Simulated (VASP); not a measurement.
# Bands of 1T-CdCl₂ monolayer along high-symmetry lines

1T-CdCl₂ monolayer; a = 3.813 Å in the plane. The plot shows bands taken from an r²SCAN calculation with spin–orbit coupling by VASP (a plane-wave cutoff of 360 eV and 9 × 9 × 1 k-points). Dots are the computed points. Zero is the top of the valence band.

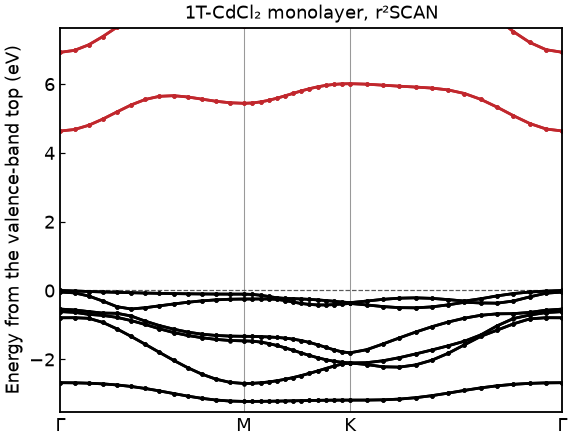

Both band edges lie at Γ on this path. The gap is 4.63 eV and direct on this path, to within 0.01 eV. The uppermost set of filled bands, six in number, spans 3.2 eV on these lines.

```
point  highest filled (eV)  lowest empty (eV)  difference (eV)
    Γ                 0.00               4.63             4.63
    M                −0.11               5.44             5.54
    K                −0.35               6.01             6.36
```

Cost of the run (VASP, SCF and bands, r2SCAN+rVV10, spin-orbit, CdCl2, 3 atoms, k-mesh 9×9×1, cutoff 360 eV): 7.9 min of wall time on 4 MPI ranks of Intel Xeon 6975P-C (Granite Rapids), shared host.
